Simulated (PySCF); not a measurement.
Property calculation of TiNH$_{3}$OF$_{2}$

System: TiNH$_{3}$OF$_{2}$.
Method: HF/def2-SVP, RHF (PySCF 2.14.0).

The geometry comes from this level: PBE0-D4/def2-TZVP.

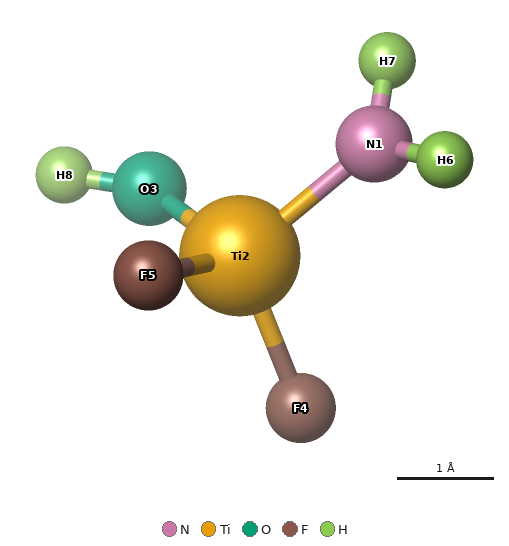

Figure 1. The structure (ball-and-stick view, seen at a tilt; atoms are numbered from 1 in the order of the input). Sticks mark near contacts. Bond lengths as drawn: F–Ti 1.77 Å, H–N 1.01 Å, H–O 0.96 Å, N–Ti 1.86 Å and O–Ti 1.77 Å.

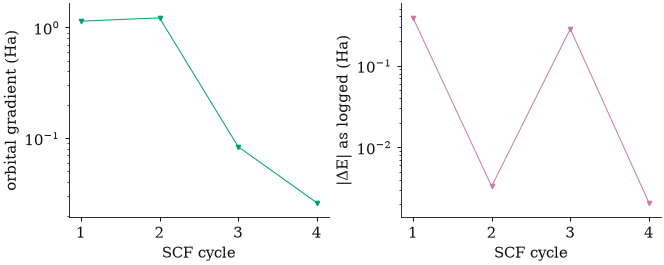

Figure 2. Convergence of the self-consistent field: orbital gradient and size of the energy change against the SCF cycle. The residual falls almost steadily, with no more than small rises.

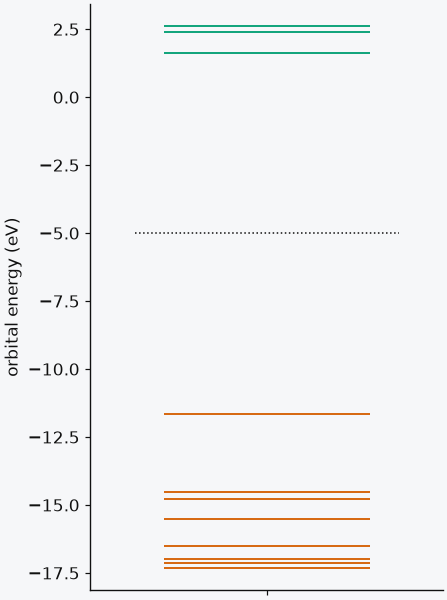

Figure 3. Orbital energies near the frontier; the dotted line parts filled from empty levels, and levels within 0.02 eV of each other stand side by side. Highest filled −11.64 eV, lowest empty 1.64 eV, 13.28 eV apart.

The input and output of the run follow.

Input (calc.py)
```python
# [NH2][Ti]([OH])([F])[F]
import numpy
from pyscf import gto, scf, lo

mol = gto.Mole()
mol.atom = '''
N     -0.912927     2.452676    -0.324466
Ti     0.818818    -0.610759    -0.389095
O     -1.038027    -2.790370     1.345863
F      1.297486    -1.554300    -3.556843
F      3.860144    -0.227523     0.929934
H     -0.357158     4.030408    -1.246274
H     -2.555477     2.742560     0.602634
H     -0.939383    -4.150217     2.532989
'''
mol.unit = 'bohr'
mol.verbose = 4
mol.basis = 'def2-svp'
mol.charge = 0
mol.max_memory = 1860
mol.build()

mf = scf.RHF(mol)
mf.conv_tol = 0.01
mf.kernel()

etot = mf.e_tot
print('E(%s) = %.9f' % ('HF', etot))
mf.analyze()
quad = mf.quad_moment()
occ = mf.mo_coeff[:, mf.mo_occ > 0]
iaos = lo.vec_lowdin(lo.iao.iao(mol, occ), mf.get_ovlp())
c = iaos.T @ mf.get_ovlp() @ occ
pop_iao, q_iao = scf.hf.mulliken_pop(lo.iao.reference_mol(mol), (c * mf.mo_occ[mf.mo_occ > 0]) @ c.T, numpy.eye(c.shape[0]), verbose=0)
print('IAO charges', numpy.round(q_iao, 4))
```

Launch command:
```bash
OMP_NUM_THREADS=1 python calc.py
```

Output
```
PySCF version 2.14.0

[INPUT] num. atoms = 8
[INPUT] num. electrons = 58
[INPUT] charge = 0
[INPUT] spin (= nelec alpha-beta = 2S) = 0
[INPUT] symmetry False subgroup None
[INPUT] Mole.unit = bohr
[INPUT] Symbol           X                Y                Z      unit          X                Y                Z       unit  Magmom
[INPUT]  1 N     -0.483100163634   1.297900244970  -0.171700012918 AA   -0.912927000000   2.452676000000  -0.324466000000 Bohr   0.0
[INPUT]  2 Ti     0.433299825491  -0.323199744164  -0.205900206883 AA    0.818818000000  -0.610759000000  -0.389095000000 Bohr   0.0
[INPUT]  3 O     -0.549300232720  -1.476600214035   0.712200028620 AA   -1.038027000000  -2.790370000000   1.345863000000 Bohr   0.0
[INPUT]  4 F      0.686600022688  -0.822500138933  -1.882200258420 AA    1.297486000000  -1.554300000000  -3.556843000000 Bohr   0.0
[INPUT]  5 F      2.042700235670  -0.120399986560   0.492099880460 AA    3.860144000000  -0.227523000000   0.929934000000 Bohr   0.0
[INPUT]  6 H     -0.188999874298   2.132800064310  -0.659499799362 AA   -0.357158000000   4.030408000000  -1.246274000000 Bohr   0.0
[INPUT]  7 H     -1.352300191430   1.451300251581   0.318900179326 AA   -2.555477000000   2.742560000000   0.602634000000 Bohr   0.0
[INPUT]  8 H     -0.497100075926  -2.196200256773   1.340400054311 AA   -0.939383000000  -4.150217000000   2.532989000000 Bohr   0.0

nuclear repulsion = 326.053661539304
number of shells = 44
number of NR pGTOs = 190
number of NR cGTOs = 102
basis = def2-svp
ecp = {}

******** <class 'pyscf.scf.hf.RHF'> ********
method = RHF
initial guess = minao
damping factor = 0
level_shift factor = 0
DIIS = <class 'pyscf.scf.diis.CDIIS'>
diis_start_cycle = 1
diis_space = 8
diis_damp = 0
SCF conv_tol = 0.01
SCF conv_tol_grad = None
SCF max_cycles = 50
direct_scf = True
direct_scf_tol = 1e-13
Set gradient conv threshold to 0.1
Initial guess from minao.
init E= -1177.50027168205
  HOMO = -0.33079625344505  LUMO = -0.0335913084389601  gap/eV = 8.08736
cycle= 1 E= -1177.88449826722  delta_E= -0.384  |g|= 1.14  |ddm|= 3.03
  HOMO = -0.417164049899089  LUMO = -0.103691041078797  gap/eV = 8.53004
cycle= 2 E= -1177.88783436723  delta_E= -0.00334  |g|= 1.22  |ddm|= 1.47
  HOMO = -0.423400265836122  LUMO = 0.0601225033452728  gap/eV = 13.15732
cycle= 3 E= -1178.16990319662  delta_E= -0.282  |g|= 0.0837  |ddm|= 0.73
  HOMO = -0.428339530069566  LUMO = 0.059495028312841  gap/eV = 13.27465
cycle= 4 E= -1178.17200571536  delta_E= -0.0021  |g|= 0.0261  |ddm|= 0.0929
  HOMO = -0.427691786322644  LUMO = 0.0602475844527168  gap/eV = 13.27751
Extra cycle  E= -1178.17222086695  delta_E= -0.000215  |g|= 0.0133  |ddm|= 0.0314
converged SCF energy = -1178.17222086695
E(HF) = -1178.172220867
**** SCF Summaries ****
Total Energy =                       -1178.172220866951193
Nuclear Repulsion Energy =             326.053661539304414
One-electron Energy =                -2268.276913444422917
Two-electron Energy =                  764.051031038167366
Two-electron Coulomb Energy =          841.050715035469807
DFT Exchange-Correlation Energy =      -76.999683997302441
HOMO-LUMO gap [eV] =                    13.277506572524242
**** MO energy ****
MO #1   energy= -183.553210900857  occ= 2
MO #2   energy= -26.2533208251876  occ= 2
MO #3   energy= -26.2489787943864  occ= 2
MO #4   energy= -21.7274229097157  occ= 2
MO #5   energy= -20.5764415764014  occ= 2
MO #6   energy= -18.1014345171149  occ= 2
MO #7   energy= -18.1006242108126  occ= 2
MO #8   energy= -18.1003929528872  occ= 2
MO #9   energy= -15.5623845635976  occ= 2
MO #10  energy= -3.07721788406198  occ= 2
MO #11  energy= -2.00379303862121  occ= 2
MO #12  energy= -2.00190475623823  occ= 2
MO #13  energy= -1.99314438973535  occ= 2
MO #14  energy= -1.49717883970576  occ= 2
MO #15  energy= -1.48833812481231  occ= 2
MO #16  energy= -1.3052248816026   occ= 2
MO #17  energy= -1.1105588071125   occ= 2
MO #18  energy= -0.716347325194238 occ= 2
MO #19  energy= -0.672202717793878 occ= 2
MO #20  energy= -0.656670579814568 occ= 2
MO #21  energy= -0.649804349484959 occ= 2
MO #22  energy= -0.63691472820774  occ= 2
MO #23  energy= -0.630164431533038 occ= 2
MO #24  energy= -0.624923570014738 occ= 2
MO #25  energy= -0.606872546270333 occ= 2
MO #26  energy= -0.570014584707459 occ= 2
MO #27  energy= -0.542676070922822 occ= 2
MO #28  energy= -0.533513634367235 occ= 2
MO #29  energy= -0.427691786322644 occ= 2
MO #30  energy= 0.0602475844527168 occ= 0
MO #31  energy= 0.0876603240091223 occ= 0
MO #32  energy= 0.0966121281626684 occ= 0
MO #33  energy= 0.114278133675672  occ= 0
MO #34  energy= 0.120690745961234  occ= 0
MO #35  energy= 0.138897988362317  occ= 0
MO #36  energy= 0.193075842329571  occ= 0
MO #37  energy= 0.220196304450801  occ= 0
MO #38  energy= 0.253002543048913  occ= 0
MO #39  energy= 0.291702009869081  occ= 0
MO #40  energy= 0.347851677824419  occ= 0
MO #41  energy= 0.373211268197698  occ= 0
MO #42  energy= 0.395140110136721  occ= 0
MO #43  energy= 0.71657896066991   occ= 0
MO #44  energy= 0.776330312637513  occ= 0
MO #45  energy= 0.804394259909833  occ= 0
MO #46  energy= 0.834418759237148  occ= 0
MO #47  energy= 0.859863977231121  occ= 0
MO #48  energy= 0.904878985375909  occ= 0
MO #49  energy= 0.920503279697511  occ= 0
MO #50  energy= 1.00457222000181   occ= 0
MO #51  energy= 1.05578703597835   occ= 0
MO #52  energy= 1.07603998845691   occ= 0
MO #53  energy= 1.1122345303492    occ= 0
MO #54  energy= 1.20240673091762   occ= 0
MO #55  energy= 1.26442754940094   occ= 0
MO #56  energy= 1.29754820567677   occ= 0
MO #57  energy= 1.37752943117004   occ= 0
MO #58  energy= 1.42129469446988   occ= 0
MO #59  energy= 1.44677012864649   occ= 0
MO #60  energy= 1.45793008941377   occ= 0
MO #61  energy= 1.48826313516069   occ= 0
MO #62  energy= 1.52853247613091   occ= 0
MO #63  energy= 1.54163854882319   occ= 0
MO #64  energy= 1.66863066400675   occ= 0
MO #65  energy= 1.69136058728673   occ= 0
MO #66  energy= 1.69791820096144   occ= 0
MO #67  energy= 1.71735824164704   occ= 0
MO #68  energy= 1.73289008538068   occ= 0
MO #69  energy= 1.74401510637671   occ= 0
MO #70  energy= 1.82292504484418   occ= 0
MO #71  energy= 1.84847184585258   occ= 0
MO #72  energy= 1.91289234673893   occ= 0
MO #73  energy= 1.92464649082206   occ= 0
MO #74  energy= 1.94082646100683   occ= 0
MO #75  energy= 1.95698105415371   occ= 0
MO #76  energy= 2.0051261256619    occ= 0
MO #77  energy= 2.06843389761591   occ= 0
MO #78  energy= 2.0771308656173    occ= 0
MO #79  energy= 2.12520041629299   occ= 0
MO #80  energy= 2.45248899515515   occ= 0
MO #81  energy= 2.49326943640182   occ= 0
MO #82  energy= 2.59921665732924   occ= 0
MO #83  energy= 2.88648215808253   occ= 0
MO #84  energy= 2.92706849244956   occ= 0
MO #85  energy= 3.0407685560731    occ= 0
MO #86  energy= 3.06270598213649   occ= 0
MO #87  energy= 3.13920037020375   occ= 0
MO #88  energy= 3.35792466338683   occ= 0
MO #89  energy= 3.3797376173495    occ= 0
MO #90  energy= 3.46641391227049   occ= 0
MO #91  energy= 3.48285089510722   occ= 0
MO #92  energy= 3.48870137009104   occ= 0
MO #93  energy= 3.50571884502233   occ= 0
MO #94  energy= 3.50638417031468   occ= 0
MO #95  energy= 3.55549860315834   occ= 0
MO #96  energy= 3.61336015203716   occ= 0
MO #97  energy= 3.653733392406     occ= 0
MO #98  energy= 3.69425366743026   occ= 0
MO #99  energy= 3.70549768572125   occ= 0
MO #100 energy= 3.71066980067145   occ= 0
MO #101 energy= 3.7457838691474    occ= 0
MO #102 energy= 4.1543506544622    occ= 0
 ** Mulliken pop on meta-lowdin orthogonal AOs  **
 ** Mulliken pop  **
pop of  0 N 1s            1.99996
pop of  0 N 2s            1.36980
pop of  0 N 3s            0.00642
pop of  0 N 2px           1.40472
pop of  0 N 2py           1.39282
pop of  0 N 2pz           1.56531
pop of  0 N 3px           0.00936
pop of  0 N 3py           0.00814
pop of  0 N 3pz           0.01660
pop of  0 N 3dxy          0.00051
pop of  0 N 3dyz          0.00099
pop of  0 N 3dz^2         0.00028
pop of  0 N 3dxz          0.00137
pop of  0 N 3dx2-y2       0.00111
pop of  1 Ti 1s           2.00000
pop of  1 Ti 2s           2.00000
pop of  1 Ti 3s           1.99945
pop of  1 Ti 4s           0.28584
pop of  1 Ti 5s           0.00588
pop of  1 Ti 2px          1.99999
pop of  1 Ti 2py          1.99999
pop of  1 Ti 2pz          1.99999
pop of  1 Ti 3px          1.99764
pop of  1 Ti 3py          1.99774
pop of  1 Ti 3pz          1.99764
pop of  1 Ti 4px          0.01565
pop of  1 Ti 4py          0.02015
pop of  1 Ti 4pz          0.02044
pop of  1 Ti 3dxy         0.38665
pop of  1 Ti 3dyz         0.35271
pop of  1 Ti 3dz^2        0.36009
pop of  1 Ti 3dxz         0.30099
pop of  1 Ti 3dx2-y2      0.34215
pop of  1 Ti 4dxy         0.00434
pop of  1 Ti 4dyz         0.00253
pop of  1 Ti 4dz^2        0.00433
pop of  1 Ti 4dxz         0.00381
pop of  1 Ti 4dx2-y2      0.00269
pop of  1 Ti 4f-3         0.00171
pop of  1 Ti 4f-2         0.00195
pop of  1 Ti 4f-1         0.00200
pop of  1 Ti 4f+0         0.00215
pop of  1 Ti 4f+1         0.00240
pop of  1 Ti 4f+2         0.00205
pop of  1 Ti 4f+3         0.00198
pop of  2 O 1s            1.99998
pop of  2 O 2s            1.65258
pop of  2 O 3s            0.00475
pop of  2 O 2px           1.80826
pop of  2 O 2py           1.62040
pop of  2 O 2pz           1.68091
pop of  2 O 3px           0.00502
pop of  2 O 3py           0.00419
pop of  2 O 3pz           0.00433
pop of  2 O 3dxy          0.00045
pop of  2 O 3dyz          0.00212
pop of  2 O 3dz^2         0.00017
pop of  2 O 3dxz          0.00044
pop of  2 O 3dx2-y2       0.00092
pop of  3 F 1s            1.99998
pop of  3 F 2s            1.90897
pop of  3 F 3s            0.00321
pop of  3 F 2px           1.90667
pop of  3 F 2py           1.90417
pop of  3 F 2pz           1.83172
pop of  3 F 3px           0.00170
pop of  3 F 3py           0.00206
pop of  3 F 3pz           0.00299
pop of  3 F 3dxy          0.00008
pop of  3 F 3dyz          0.00073
pop of  3 F 3dz^2         0.00093
pop of  3 F 3dxz          0.00069
pop of  3 F 3dx2-y2       0.00008
pop of  4 F 1s            1.99998
pop of  4 F 2s            1.90879
pop of  4 F 3s            0.00323
pop of  4 F 2px           1.83642
pop of  4 F 2py           1.90973
pop of  4 F 2pz           1.89578
pop of  4 F 3px           0.00290
pop of  4 F 3py           0.00199
pop of  4 F 3pz           0.00180
pop of  4 F 3dxy          0.00063
pop of  4 F 3dyz          0.00013
pop of  4 F 3dz^2         0.00037
pop of  4 F 3dxz          0.00075
pop of  4 F 3dx2-y2       0.00064
pop of  5 H 1s            0.76250
pop of  5 H 2s            0.01093
pop of  5 H 2px           0.00059
pop of  5 H 2py           0.00153
pop of  5 H 2pz           0.00130
pop of  6 H 1s            0.75856
pop of  6 H 2s            0.01116
pop of  6 H 2px           0.00178
pop of  6 H 2py           0.00032
pop of  6 H 2pz           0.00131
pop of  7 H 1s            0.62650
pop of  7 H 2s            0.01500
pop of  7 H 2px           0.00122
pop of  7 H 2py           0.00175
pop of  7 H 2pz           0.00159
 ** Mulliken atomic charges  **
charge of    0N =     -0.77741
charge of    1Ti =      1.88506
charge of    2O =     -0.78452
charge of    3F =     -0.56398
charge of    4F =     -0.56314
charge of    5H =      0.22315
charge of    6H =      0.22688
charge of    7H =      0.35395
Dipole moment(X, Y, Z, Debye): -2.03963,  0.44870,  1.86705
Traceless quadrupole moment (Debye*A):

IAO charges [-0.9044  1.9924 -0.8346 -0.5843 -0.5838  0.2642  0.2685  0.382 ]
```

Key numbers

- outcome: converged
- total energy: −1178.172221 hartree
- basis functions: 102
- HOMO: −11.64 eV
- LUMO: 1.64 eV
- dipole moment: 2.80 D
- hardware: 1 thread of Intel Xeon (Sapphire Rapids), 64 GiB of memory available, shared host
- wall time: 1.9 s
- peak memory: 0.22 GiB
